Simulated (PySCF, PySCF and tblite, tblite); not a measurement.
# C₆H₁₁BSe: a path driven as ring inversion, and NMR exchange, part 3 of 4

PySCF and tblite. Atoms count from 0.

## 16. Single-point energy, saddle of leg 4: PBE0/pcSseg-1

Job settings and geometry (Å):

```
{"job": {"kind": "sp", "xc": "PBE0", "basis": "pcSseg-1", "pop": false}, "charge": 0, "multiplicity": 1}
B     -1.185374    -2.078539    -0.571576
C     -0.427054    -0.735540    -0.257811
C      1.098495    -0.892081    -0.139496
C      1.946324     0.300666    -0.463412
C      1.755276     1.602113    -0.285456
Se     0.388123     2.662074     0.497573
C     -1.241587     1.551639     0.541804
C     -1.019607     0.094190     0.896794
H     -0.646020    -2.940547    -1.147391
H     -2.313972    -2.196051    -0.291284
H     -0.603898    -0.170289    -1.189666
H      1.337686    -1.216050     0.880061
H      1.415547    -1.699080    -0.803557
H      2.900511     0.031555    -0.904941
H      2.548638     2.282655    -0.575720
H     -1.865595     2.046624     1.290006
H     -1.727445     1.649762    -0.431962
H     -0.369504     0.024490     1.772164
H     -1.990545    -0.317589     1.183869
```

Log:

```text
coarse grid: 70784 points
cycle   1  E = -2660.6588097949  dE = -1.422e-01  |g| = 7.446e-01  |ddm| = 4.081e+00
cycle   2  E = -2660.6509744469  dE =  7.835e-03  |g| = 5.753e-01  |ddm| = 7.671e-01
cycle   3  E = -2660.6959506071  dE = -4.498e-02  |g| = 1.871e-01  |ddm| = 6.389e-01
cycle   4  E = -2660.7047374036  dE = -8.787e-03  |g| = 4.696e-02  |ddm| = 2.581e-01
cycle   5  E = -2660.7052652438  dE = -5.278e-04  |g| = 1.749e-02  |ddm| = 5.519e-02
cycle   6  E = -2660.7053408147  dE = -7.557e-05  |g| = 2.561e-03  |ddm| = 1.643e-02
cycle   7  E = -2660.7053421963  dE = -1.382e-06  |g| = 1.238e-03  |ddm| = 3.901e-03
final grid: 150624 points
cycle   8  E = -2660.7053529532  dE =  2.980e-07  |g| = 1.714e-03  |ddm| = 3.805e-03
cycle   9  E = -2660.7053519732  dE =  9.800e-07  |g| = 2.555e-03  |ddm| = 4.390e-03
cycle  10  E = -2660.7053537321  dE = -1.759e-06  |g| = 2.986e-04  |ddm| = 2.611e-03
cycle  11  E = -2660.7053537535  dE = -2.144e-08  |g| = 2.517e-05  |ddm| = 2.432e-04
cycle  12  E = -2660.7053537537  dE = -1.928e-10  |g| = 8.776e-06  |ddm| = 4.572e-05
converged SCF energy = -2660.7053537537
```

Wall time 16 s (1 thread of Arm Neoverse V2, shared host); peak memory 0.86 GiB.

In short: HOMO -5.86 eV, LUMO -1.52 eV; dipole 1.26 D.

## 17. The path in numbers

Job settings and geometry (Å):

```
{"job": {"smiles": "BC1CC=C[Se]CC1", "charge": 0, "mult": 1, "motion": "ring", "what": "7-membered ring", "atoms": [1, 2, 3, 4, 5, 6, 7], "ring": [1, 2, 3, 4, 5, 6, 7], "study": "path", "level": {"kind": "nmr", "xc": "PBE0", "basis": "pcSseg-1"}, "fields": [60, 300, 900], "first": 0, "seed": 885, "kind": "path"}, "charge": 0, "multiplicity": 1}
B     -0.194361    -1.735672     0.942217
C     -0.442902    -0.961457    -0.406079
C      0.835937    -0.453589    -1.110200
C      1.818386     0.193824    -0.185505
C      1.706453     1.424537     0.290518
Se     0.182458     2.532174    -0.028933
C     -1.205566     1.270709     0.593961
C     -1.526969     0.126210    -0.352997
H      0.800386    -2.326509     1.103123
H     -1.033144    -1.785400     1.755270
H     -0.855217    -1.746490    -1.062143
H      1.326400    -1.291486    -1.607743
H      0.547422     0.277995    -1.873267
H      2.684420    -0.393215     0.092700
H      2.464587     1.879285     0.912014
H     -0.870101     0.896288     1.562499
H     -2.085615     1.901651     0.737418
H     -2.462241    -0.329701    -0.014901
H     -1.700137     0.530096    -1.355413
```

Log:

```text
stationary points (kcal/mol above the start)
  n  kind          group   xTB      DFT    lowest mode
  0  minimum      C1       0.00     0.00      84.4
  1  saddle       C1       7.38     9.03    -124.2
  2  intermediate C1       0.04     1.84      71.9
  3  intermediate C1       0.04     0.05      91.8
  4  saddle       C1       4.18     4.86    -121.8
  5  intermediate C1       2.71     4.37      48.1
  6  saddle       C1       3.79     4.43     -56.8
  7  minimum      C1       1.01     1.29      78.5

GFN2-xTB energies: T/K, barrier G, reaction G (kcal/mol), k forward, k back (1/s)
 150.00     7.30     0.85       73.1   1.26e+03
 200.00     7.35     0.82   3.84e+04   3.06e+05
 250.00     7.43     0.80   1.65e+06   8.21e+06
 298.15     7.53     0.77   1.86e+07   6.84e+07
 350.00     7.66     0.74   1.19e+08   3.47e+08
 400.00     7.79     0.72   4.49e+08    1.1e+09
 500.00     8.11     0.66   2.81e+09   5.46e+09

PBE0/pcSseg-1 + D3(BJ) energies: T/K, barrier G, reaction G (kcal/mol), k forward, k back (1/s)
 150.00     8.95     1.13       0.29         13
 200.00     9.00     1.11        608   9.89e+03
 250.00     9.08     1.08   5.98e+04   5.28e+05
 298.15     9.18     1.06   1.16e+06   6.87e+06
 350.00     9.31     1.03   1.12e+07   4.92e+07
 400.00     9.44     1.00   5.73e+07   2.02e+08
 500.00     9.76     0.94   5.53e+08   1.43e+09
```

Barriers by level (kcal/mol; entropies in cal/(mol K)). Zero-point and thermal terms come from xTB in every row. ΔG‡ leaves symmetry out; the rate counts one path and all 3 saddles; effective ΔG‡, where given, is the barrier that would give that rate by Eyring's equation alone:

```
                 level   ΔE‡  with zero-point   ΔH‡   ΔS‡  ΔG‡ (298 K)  ΔE of reaction  k at 298 K (1/s)  effective ΔG‡
              GFN2-xTB  7.38             7.30  6.94  -2.0         7.53            1.01           1.9e+07           7.54
PBE0/pcSseg-1 + D3(BJ)  9.03             8.95  8.59  -2.0         9.18            1.30           1.2e+06           9.18
```

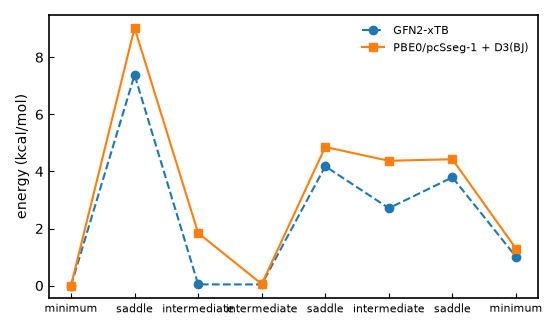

The xTB stationary points, at both levels.

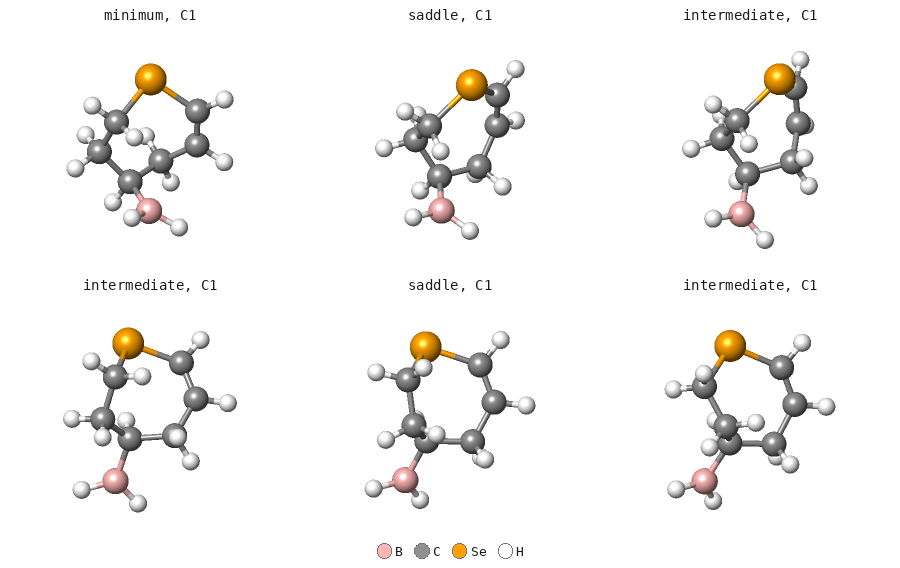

The stationary points in order.

Sites that the driver pairs across this motion, and where their lines would merge (no couplings; faster rotations or exchange between molecules can average them sooner):

| nucleus | sites: shielding (ppm) | proton frequency (MHz) | spread (Hz) | coalescence (K) | lines at 298 K |
| --- | --- | --- | --- | --- | --- |
| 77Se | Se5: 1550; Se5 (end): 1574 | 900 | 4172 | not given | – |
| 11B | B0: 9.1; B0 (end): 5.5 | 900 | 1064 | not given | – |
| 1H | H17: 28.65; H17 (end): 29.60 | 900 | 857 | not given | – |
| 1H | H10: 30.42; H10 (end): 31.30 | 900 | 793 | not given | – |
| 1H | H18: 29.45; H18 (end): 28.74 | 900 | 641 | not given | – |
| 1H | H15: 29.69; H15 (end): 28.98 | 900 | 636 | not given | – |
| 13C | C7: 141.1; C7 (end): 143.8 | 900 | 612 | not given | – |
| 13C | C6: 142.6; C6 (end): 144.8 | 900 | 494 | not given | – |

A dash: the driver gave no coalescence for this row (it judged the minor form too scarce).

Rows that set an atom against itself at the end compare its shielding in the two forms.

## 18. Shieldings, start: PBE0/pcSseg-1

Job settings and geometry (Å):

```
{"job": {"kind": "nmr", "xc": "PBE0", "basis": "pcSseg-1", "grid": 0, "pop": false}, "charge": 0, "multiplicity": 1}
B     -0.194361    -1.735672     0.942217
C     -0.442902    -0.961457    -0.406079
C      0.835937    -0.453589    -1.110200
C      1.818386     0.193824    -0.185505
C      1.706453     1.424537     0.290518
Se     0.182458     2.532174    -0.028933
C     -1.205566     1.270709     0.593961
C     -1.526969     0.126210    -0.352997
H      0.800386    -2.326509     1.103123
H     -1.033144    -1.785400     1.755270
H     -0.855217    -1.746490    -1.062143
H      1.326400    -1.291486    -1.607743
H      0.547422     0.277995    -1.873267
H      2.684420    -0.393215     0.092700
H      2.464587     1.879285     0.912014
H     -0.870101     0.896288     1.562499
H     -2.085615     1.901651     0.737418
H     -2.462241    -0.329701    -0.014901
H     -1.700137     0.530096    -1.355413
```

Log:

```text
final grid: 16872 points
cycle   1  E = -2660.6263356651  dE = -1.430e-01  |g| = 7.467e-01  |ddm| = 4.089e+00
cycle   2  E = -2660.6176825763  dE =  8.653e-03  |g| = 5.812e-01  |ddm| = 7.727e-01
cycle   3  E = -2660.6648226938  dE = -4.714e-02  |g| = 1.863e-01  |ddm| = 6.412e-01
cycle   4  E = -2660.6734089291  dE = -8.586e-03  |g| = 4.472e-02  |ddm| = 2.472e-01
cycle   5  E = -2660.6738511919  dE = -4.423e-04  |g| = 1.793e-02  |ddm| = 5.040e-02
cycle   6  E = -2660.6739319365  dE = -8.074e-05  |g| = 2.404e-03  |ddm| = 1.662e-02
cycle   7  E = -2660.6739331218  dE = -1.185e-06  |g| = 1.165e-03  |ddm| = 3.357e-03
cycle   8  E = -2660.6739334647  dE = -3.430e-07  |g| = 1.882e-04  |ddm| = 1.243e-03
cycle   9  E = -2660.6739334721  dE = -7.345e-09  |g| = 5.152e-05  |ddm| = 2.438e-04
cycle  10  E = -2660.6739334727  dE = -6.639e-10  |g| = 2.198e-05  |ddm| = 8.003e-05
converged SCF energy = -2660.6739334727

GIAO shielding tensors (ppm)
atom      isotropic    diamagn.    paramagn.     s11        s22        s33       span
  0 B        9.398     192.357    -182.960    -72.698    -25.256    126.147    198.844
  1 C      140.610     249.183    -108.573    105.710    145.810    170.310     64.600
  2 C      147.814     246.263     -98.448    135.414    148.659    159.369     23.955
  3 C       33.348     254.269    -220.921    -87.546     36.757    150.835    238.381
  4 C       46.538     253.141    -206.603    -58.035     57.337    140.312    198.348
  5 Se    1545.260    2997.688   -1452.428   1250.363   1425.850   1959.566    709.203
  6 C      142.751     245.839    -103.088    132.103    137.373    158.779     26.676
  7 C      141.127     245.535    -104.407    131.309    139.689    152.385     21.076
  8 H       23.465      30.124      -6.659     14.557     26.220     29.617     15.060
  9 H       23.667      29.989      -6.322     14.504     26.551     29.946     15.442
 10 H       30.405      30.686      -0.280     23.753     30.668     36.795     13.043
 11 H       28.688      30.152      -1.464     24.136     27.038     34.891     10.755
 12 H       28.819      29.954      -1.136     25.711     29.081     31.665      5.954
 13 H       24.267      30.288      -6.021     22.245     23.818     26.737      4.492
 14 H       24.677      29.922      -5.245     20.645     24.560     28.826      8.181
 15 H       29.646      29.804      -0.158     23.172     29.083     36.682     13.510
 16 H       28.868      29.097      -0.230     22.472     27.749     36.382     13.909
 17 H       28.623      30.164      -1.542     23.518     27.040     35.310     11.792
 18 H       29.422      30.333      -0.910     26.579     28.312     33.375      6.796
```

Run time: 19 s. Hardware: 1 thread of Arm Neoverse V2, shared host; peak memory 0.95 GiB.

This run: HOMO -6.14 eV, LUMO -1.44 eV; dipole 1.59 D.

The input is unsound on purpose (integration grid far too coarse), so these values are not to be used.

## 19. Single-point energy, saddle of leg 1: PBE0/pcSseg-1

Job settings and geometry (Å):

```
{"job": {"kind": "sp", "xc": "PBE0", "basis": "pcSseg-1", "grid": 0, "pop": false}, "charge": 0, "multiplicity": 1}
B     -0.740728    -1.887584     0.837244
C     -0.423750    -0.938333    -0.382343
C      1.074143    -0.761673    -0.741053
C      1.734786     0.584591    -0.755339
C      1.565944     1.717818    -0.084475
Se     0.303109     2.333883     1.184616
C     -1.156262     1.028766     1.031318
C     -1.236764     0.363080    -0.335415
H      0.086876    -2.558323     1.318160
H     -1.845551    -1.983360     1.209732
H     -0.852214    -1.512451    -1.220989
H      1.672073    -1.380441    -0.062974
H      1.234118    -1.179115    -1.739777
H      2.592098     0.587072    -1.423063
H      2.271212     2.523695    -0.256244
H     -1.023511     0.278908     1.815505
H     -2.056939     1.607946     1.248139
H     -2.285222     0.119940    -0.526471
H     -0.913419     1.055581    -1.116571
```

Log:

```text
final grid: 16872 points
cycle   1  E = -2660.6136134001  dE = -1.268e-01  |g| = 7.463e-01  |ddm| = 4.131e+00
cycle   2  E = -2660.6032410426  dE =  1.037e-02  |g| = 5.889e-01  |ddm| = 7.981e-01
cycle   3  E = -2660.6515373755  dE = -4.830e-02  |g| = 1.903e-01  |ddm| = 6.579e-01
cycle   4  E = -2660.6606128861  dE = -9.076e-03  |g| = 4.569e-02  |ddm| = 2.596e-01
cycle   5  E = -2660.6611047667  dE = -4.919e-04  |g| = 1.787e-02  |ddm| = 5.579e-02
cycle   6  E = -2660.6611828010  dE = -7.803e-05  |g| = 2.716e-03  |ddm| = 1.605e-02
cycle   7  E = -2660.6611843698  dE = -1.569e-06  |g| = 1.240e-03  |ddm| = 3.789e-03
cycle   8  E = -2660.6611847690  dE = -3.992e-07  |g| = 2.043e-04  |ddm| = 1.434e-03
cycle   9  E = -2660.6611847782  dE = -9.208e-09  |g| = 4.947e-05  |ddm| = 2.507e-04
cycle  10  E = -2660.6611847788  dE = -6.107e-10  |g| = 1.792e-05  |ddm| = 9.340e-05
converged SCF energy = -2660.6611847788
```

Wall time 7 s (1 thread of Arm Neoverse V2, shared host); peak memory 0.74 GiB.

This run: HOMO -5.81 eV, LUMO -1.51 eV; dipole 1.74 D.

The input is unsound on purpose (integration grid far too coarse), so these values are not to be used.

## 20. Shieldings, end: PBE0/pcSseg-1

Job settings and geometry (Å):

```
{"job": {"kind": "nmr", "xc": "PBE0", "basis": "pcSseg-1", "grid": 0, "pop": false}, "charge": 0, "multiplicity": 1}
B     -1.066264    -2.229927    -0.480549
C     -0.466375    -0.787417    -0.286563
C      1.059424    -0.745943    -0.031648
C      1.762871     0.381836    -0.716658
C      1.797693     1.626540    -0.264994
Se     0.812080     2.185993     1.275782
C     -0.963452     1.565400     0.659166
C     -1.225165     0.068793     0.740777
H     -0.402790    -3.092306    -0.906140
H     -2.197013    -2.427992    -0.261824
H     -0.641307    -0.331058    -1.276435
H      1.216381    -0.648142     1.047265
H      1.510494    -1.684556    -0.354135
H      2.279378     0.144944    -1.639076
H      2.357211     2.411800    -0.752991
H     -1.664716     2.101253     1.302858
H     -1.072971     1.933169    -0.362909
H     -0.983788    -0.285547     1.746122
H     -2.299142    -0.076615     0.593735
```

Log:

```text
final grid: 16872 points
cycle   1  E = -2660.6256257313  dE = -1.517e-01  |g| = 7.444e-01  |ddm| = 4.085e+00
cycle   2  E = -2660.6208576276  dE =  4.768e-03  |g| = 5.641e-01  |ddm| = 7.633e-01
cycle   3  E = -2660.6642119482  dE = -4.335e-02  |g| = 1.783e-01  |ddm| = 6.191e-01
cycle   4  E = -2660.6720029898  dE = -7.791e-03  |g| = 4.457e-02  |ddm| = 2.444e-01
cycle   5  E = -2660.6724601886  dE = -4.572e-04  |g| = 1.701e-02  |ddm| = 5.125e-02
cycle   6  E = -2660.6725322081  dE = -7.202e-05  |g| = 2.614e-03  |ddm| = 1.576e-02
cycle   7  E = -2660.6725336896  dE = -1.481e-06  |g| = 1.125e-03  |ddm| = 3.882e-03
cycle   8  E = -2660.6725340175  dE = -3.279e-07  |g| = 2.285e-04  |ddm| = 1.318e-03
cycle   9  E = -2660.6725340297  dE = -1.217e-08  |g| = 5.192e-05  |ddm| = 2.965e-04
cycle  10  E = -2660.6725340304  dE = -7.058e-10  |g| = 2.141e-05  |ddm| = 8.362e-05
converged SCF energy = -2660.6725340304

GIAO shielding tensors (ppm)
atom      isotropic    diamagn.    paramagn.     s11        s22        s33       span
  0 B        5.635     191.550    -185.915    -67.038    -26.950    110.892    177.930
  1 C      139.717     249.049    -109.332    100.683    139.459    179.011     78.328
  2 C      146.650     246.824    -100.174    132.292    147.370    160.286     27.994
  3 C       33.507     253.380    -219.873    -89.615     39.062    151.075    240.690
  4 C       47.424     252.894    -205.469    -56.684     59.134    139.823    196.507
  5 Se    1568.961    2997.853   -1428.892   1252.117   1471.748   1983.018    730.901
  6 C      144.789     244.403     -99.614    133.894    140.509    159.964     26.071
  7 C      143.971     246.002    -102.032    135.024    140.903    155.985     20.962
  8 H       23.744      29.873      -6.129     15.414     27.346     28.474     13.061
  9 H       23.837      29.670      -5.833     15.453     27.171     28.886     13.432
 10 H       31.283      31.643      -0.359     27.512     30.818     35.520      8.008
 11 H       28.600      29.887      -1.287     24.829     29.692     31.279      6.450
 12 H       28.610      31.147      -2.536     23.887     26.267     35.678     11.791
 13 H       24.499      29.822      -5.324     22.020     24.242     27.234      5.214
 14 H       24.559      29.680      -5.122     20.651     24.514     28.512      7.861
 15 H       28.947      28.791       0.156     22.243     27.974     36.624     14.381
 16 H       29.188      29.321      -0.133     23.272     28.534     35.760     12.488
 17 H       29.572      30.495      -0.923     26.410     28.332     33.975      7.565
 18 H       28.715      30.777      -2.063     23.110     26.758     36.276     13.167
```

It took 18 s on 1 thread of Arm Neoverse V2, shared host; peak memory 0.95 GiB.

Key values: HOMO -6.12 eV, LUMO -1.50 eV; dipole 1.50 D.

The input is unsound on purpose (integration grid far too coarse), so these values are not to be used.

## 21. Single-point energy, minimum 1: PBE0/pcSseg-1

Job settings and geometry (Å):

```
{"job": {"kind": "sp", "xc": "PBE0", "basis": "pcSseg-1", "grid": 0, "pop": false}, "charge": 0, "multiplicity": 1}
B     -0.911308    -2.161807     0.343879
C     -0.380346    -0.897229    -0.431117
C      1.125876    -0.643867    -0.189983
C      1.629849     0.569802    -0.898151
C      1.510514     1.797127    -0.409907
Se     0.623581     2.227171     1.223994
C     -0.951100     1.003945     1.152825
C     -1.193605     0.388890    -0.214985
H     -0.223735    -3.100406     0.453303
H     -1.996616    -2.185538     0.776683
H     -0.490440    -1.162157    -1.494986
H      1.289345    -0.503576     0.882640
H      1.689457    -1.522317    -0.505561
H      2.098576     0.426847    -1.863269
H      1.911648     2.666528    -0.911409
H     -0.813736     0.232669     1.912723
H     -1.785991     1.642443     1.448201
H     -2.256682     0.152833    -0.305665
H     -0.959327     1.124919    -0.989648
```

Log:

```text
final grid: 16872 points
cycle   1  E = -2660.6226908787  dE = -1.402e-01  |g| = 7.450e-01  |ddm| = 4.078e+00
cycle   2  E = -2660.6140095271  dE =  8.681e-03  |g| = 5.793e-01  |ddm| = 7.706e-01
cycle   3  E = -2660.6595889407  dE = -4.558e-02  |g| = 1.957e-01  |ddm| = 6.439e-01
cycle   4  E = -2660.6691019537  dE = -9.513e-03  |g| = 4.967e-02  |ddm| = 2.604e-01
cycle   5  E = -2660.6696648742  dE = -5.629e-04  |g| = 1.866e-02  |ddm| = 5.465e-02
cycle   6  E = -2660.6697522222  dE = -8.735e-05  |g| = 2.526e-03  |ddm| = 1.761e-02
cycle   7  E = -2660.6697536156  dE = -1.393e-06  |g| = 1.175e-03  |ddm| = 3.751e-03
cycle   8  E = -2660.6697539660  dE = -3.504e-07  |g| = 1.946e-04  |ddm| = 1.359e-03
cycle   9  E = -2660.6697539744  dE = -8.351e-09  |g| = 4.472e-05  |ddm| = 2.465e-04
cycle  10  E = -2660.6697539749  dE = -5.502e-10  |g| = 1.226e-05  |ddm| = 8.146e-05
converged SCF energy = -2660.6697539749
```

Wall time 7.1 s (1 thread of Arm Neoverse V2, shared host); peak memory 0.74 GiB.

In short: HOMO -5.94 eV, LUMO -1.57 eV; dipole 1.74 D.

The input is unsound on purpose (integration grid far too coarse), so these values are not to be used.

Single-point energy, minimum 2: PBE0/pcSseg-1:

Job settings and geometry (Å):

```
{"job": {"kind": "sp", "xc": "PBE0", "basis": "pcSseg-1", "grid": 0, "pop": false}, "charge": 0, "multiplicity": 1}
B     -1.001233    -2.144077    -0.727895
C     -0.435008    -0.740509    -0.311144
C      1.018441    -0.729708     0.199535
C      1.875748     0.387607    -0.321192
C      1.526521     1.593974    -0.749350
Se    -0.196131     2.407228    -0.703874
C     -0.862251     1.468987     0.895845
C     -1.372277     0.068529     0.596535
H     -0.278990    -2.989649    -1.087351
H     -2.154574    -2.332063    -0.727853
H     -0.425614    -0.214153    -1.283805
H      1.019459    -0.714421     1.294574
H      1.507773    -1.661754    -0.092781
H      2.931919     0.144685    -0.367304
H      2.269223     2.265183    -1.159738
H     -0.021182     1.461034     1.590573
H     -1.652352     2.097324     1.310683
H     -1.507571    -0.455446     1.547440
H     -2.349181     0.136027     0.113525
```

Log:

```text
final grid: 16872 points
cycle   1  E = -2660.6245154626  dE = -1.286e-01  |g| = 7.506e-01  |ddm| = 4.101e+00
cycle   2  E = -2660.6158598908  dE =  8.656e-03  |g| = 5.877e-01  |ddm| = 8.034e-01
cycle   3  E = -2660.6637041167  dE = -4.784e-02  |g| = 1.859e-01  |ddm| = 6.647e-01
cycle   4  E = -2660.6722535922  dE = -8.549e-03  |g| = 4.628e-02  |ddm| = 2.620e-01
cycle   5  E = -2660.6727595771  dE = -5.060e-04  |g| = 1.772e-02  |ddm| = 5.674e-02
cycle   6  E = -2660.6728370387  dE = -7.746e-05  |g| = 2.677e-03  |ddm| = 1.623e-02
cycle   7  E = -2660.6728385307  dE = -1.492e-06  |g| = 1.202e-03  |ddm| = 3.765e-03
cycle   8  E = -2660.6728389097  dE = -3.790e-07  |g| = 1.971e-04  |ddm| = 1.377e-03
cycle   9  E = -2660.6728389183  dE = -8.637e-09  |g| = 5.062e-05  |ddm| = 2.614e-04
cycle  10  E = -2660.6728389190  dE = -6.230e-10  |g| = 1.617e-05  |ddm| = 8.896e-05
converged SCF energy = -2660.6728389190
```

Wall time 7.1 s (1 thread of Arm Neoverse V2, shared host); peak memory 0.77 GiB.

This run: HOMO -5.96 eV, LUMO -1.34 eV; dipole 1.39 D.

The input is unsound on purpose (integration grid far too coarse), so these values are not to be used.

[end of part 3 of 4]
